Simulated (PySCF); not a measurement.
**Spin–spin coupling calculation of GeH2OF2**

The run: spin–spin coupling calculation of GeH2OF2. Method and program: B3LYP/pcJ-1 Ge:pcSseg-1 indirect spin-spin coupling, non-relativistic, gas phase (PySCF 2.14.0).

The geometry comes from this level: PBE0-D3(BJ)/def2-SVPD. Figures and captions count atoms from 1; the log counts them from 0 in places.

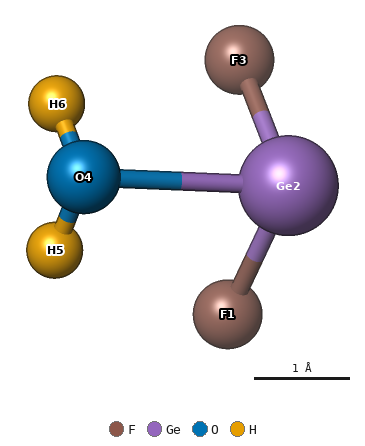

Figure 1. The structure as given in the input (ball-and-stick view, seen at a tilt; atoms are numbered from 1 in the order of the input). Sticks mark near contacts. Bond lengths as drawn: F–Ge 1.80 Å, Ge–O 2.23 Å and H–O 0.97 Å.

Key numbers

| quantity | value |
| --- | --- |
| outcome | converged |
| total energy | −2353.058340 hartree |
| HOMO | −7.89 eV |
| LUMO | −1.17 eV |
| dipole moment | 2.25 D |
| hardware | 1 CPU thread, shared host |
| wall time | 15 s |
| peak memory | 0.77 GiB |

Remarks

Spin–orbit coupling is left out, which matters for the heavy atoms.

Input file
```
{"job": {"kind": "j", "xc": "B3LYP", "basis": "pcJ-1"}, "charge": 0, "multiplicity": 1, "parts": [{"atoms": "0-2", "charge": 0, "multiplicity": 1}, {"atoms": "3-5", "charge": 0, "multiplicity": 1}]}
F     -0.396377    -1.452142    -1.271666
Ge     0.671359    -0.573351    -0.113691
F     -0.650172     0.060650     0.930401
O      0.282852    -2.423212     1.074854
H     -0.239043    -2.899736     0.410892
H     -0.361060    -2.085262     1.714721
```

The first line tells a small driver script what to run in PySCF; the rest is the geometry in Å.

Command:
```bash
OMP_NUM_THREADS=1 python <driver script> task.json out
```

Log
```
coarse grid: 28144 points
cycle   1  E = -2352.8253274236  dE = -5.500e-01  |g| = 1.388e+00  |ddm| = 1.856e+00
cycle   2  E = -2352.2442341770  dE =  5.811e-01  |g| = 2.370e+00  |ddm| = 1.866e+00
cycle   3  E = -2353.0451693509  dE = -8.009e-01  |g| = 2.992e-01  |ddm| = 1.304e+00
cycle   4  E = -2353.0561868030  dE = -1.102e-02  |g| = 1.256e-01  |ddm| = 1.961e-01
cycle   5  E = -2353.0582731005  dE = -2.086e-03  |g| = 3.462e-02  |ddm| = 7.408e-02
cycle   6  E = -2353.0584532879  dE = -1.802e-04  |g| = 6.677e-03  |ddm| = 1.863e-02
cycle   7  E = -2353.0584592646  dE = -5.977e-06  |g| = 6.232e-04  |ddm| = 5.676e-03
final grid: 58200 points
cycle   8  E = -2353.0583403371  dE = -1.181e-07  |g| = 7.816e-04  |ddm| = 1.175e-03
cycle   9  E = -2353.0583401905  dE =  1.466e-07  |g| = 1.282e-03  |ddm| = 9.993e-04
cycle  10  E = -2353.0583404225  dE = -2.320e-07  |g| = 1.213e-04  |ddm| = 6.193e-04
cycle  11  E = -2353.0583404244  dE = -1.877e-09  |g| = 2.388e-05  |ddm| = 8.237e-05
cycle  12  E = -2353.0583404244  dE = -5.639e-11  |g| = 6.239e-06  |ddm| = 1.417e-05
converged SCF energy = -2353.0583404244

Indirect spin-spin couplings (Hz)
  i      j    bonds     total        FC       PSO       DSO        SD
  0 F    2 F    2    -39.707   -18.518   -67.504    -0.803    47.118
  0 F    3 O   99     13.446     9.777     6.712    -0.070    -2.972
  0 F    4 H   99     -0.929    -1.136    -1.777     3.128    -1.144
  0 F    5 H   99     -1.120    -1.193     0.638    -0.835     0.270
  2 F    3 O   99     11.843     8.831     6.074    -0.060    -3.003
  2 F    4 H   99     -1.056    -1.262     0.698    -0.710     0.218
  2 F    5 H   99      0.452     0.213    -1.520     2.810    -1.051
  3 O    4 H    1    -80.010   -69.865    -9.608    -0.430    -0.108
  3 O    5 H    1    -80.000   -69.636    -9.825    -0.419    -0.119
  4 H    5 H    2     -8.114   -10.620     6.606    -4.972     0.872

== part 1 alone, relaxed ==
coarse grid: 18016 points
cycle   1  E = -2276.4159334292  dE = -5.816e-01  |g| = 1.267e+00  |ddm| = 1.566e+00
cycle   2  E = -2275.6216256241  dE =  7.943e-01  |g| = 2.534e+00  |ddm| = 1.878e+00
cycle   3  E = -2276.5893925944  dE = -9.678e-01  |g| = 3.177e-01  |ddm| = 1.365e+00
cycle   4  E = -2276.6028850221  dE = -1.349e-02  |g| = 9.444e-02  |ddm| = 1.905e-01
cycle   5  E = -2276.6036081356  dE = -7.231e-04  |g| = 1.275e-02  |ddm| = 5.282e-02
cycle   6  E = -2276.6036391732  dE = -3.104e-05  |g| = 1.002e-03  |ddm| = 1.178e-02
cycle   7  E = -2276.6036392684  dE = -9.521e-08  |g| = 6.992e-04  |ddm| = 9.470e-04
final grid: 36248 points
cycle   8  E = -2276.6035765148  dE =  1.281e-07  |g| = 1.413e-03  |ddm| = 1.097e-03
cycle   9  E = -2276.6035755878  dE =  9.270e-07  |g| = 2.867e-03  |ddm| = 1.964e-03
cycle  10  E = -2276.6035768136  dE = -1.226e-06  |g| = 4.297e-05  |ddm| = 1.311e-03
cycle  11  E = -2276.6035768137  dE = -1.605e-10  |g| = 1.227e-05  |ddm| = 3.238e-05
converged SCF energy = -2276.6035768137

Indirect spin-spin couplings (Hz)
  i      j    bonds     total        FC       PSO       DSO        SD
  0 F    2 F    2   -290.975   -18.755  -291.910    -1.156    20.846

== part 2 alone, relaxed ==
coarse grid: 2328 points
cycle   1  E = -76.3259639716  dE =  1.318e-02  |g| = 7.132e-01  |ddm| = 9.769e-01
cycle   2  E = -76.2352289177  dE =  9.074e-02  |g| = 1.028e+00  |ddm| = 8.167e-01
cycle   3  E = -76.4127047028  dE = -1.775e-01  |g| = 2.629e-02  |ddm| = 4.963e-01
cycle   4  E = -76.4128119213  dE = -1.072e-04  |g| = 4.480e-03  |ddm| = 1.216e-02
cycle   5  E = -76.4128145174  dE = -2.596e-06  |g| = 3.966e-04  |ddm| = 1.733e-03
final grid: 21952 points
cycle   6  E = -76.4283542100  dE = -4.340e-05  |g| = 1.625e-03  |ddm| = 4.685e-03
cycle   7  E = -76.4283541513  dE =  5.868e-08  |g| = 1.299e-03  |ddm| = 1.049e-03
cycle   8  E = -76.4283543750  dE = -2.237e-07  |g| = 5.616e-04  |ddm| = 7.962e-04
cycle   9  E = -76.4283544219  dE = -4.685e-08  |g| = 5.974e-06  |ddm| = 2.352e-04
cycle  10  E = -76.4283544219  dE = -6.651e-12  |g| = 1.174e-06  |ddm| = 4.135e-06
converged SCF energy = -76.4283544219

Indirect spin-spin couplings (Hz)
  i      j    bonds     total        FC       PSO       DSO        SD
  0 O    1 H    1    -70.330   -56.725   -13.254    -0.065    -0.286
  0 O    2 H    1    -70.330   -56.725   -13.254    -0.065    -0.286
  1 H    2 H    2     -7.380    -9.756     8.752    -7.197     0.820
```

Hardware: one thread of Intel Xeon 6975P-C. The machine was shared with other jobs.
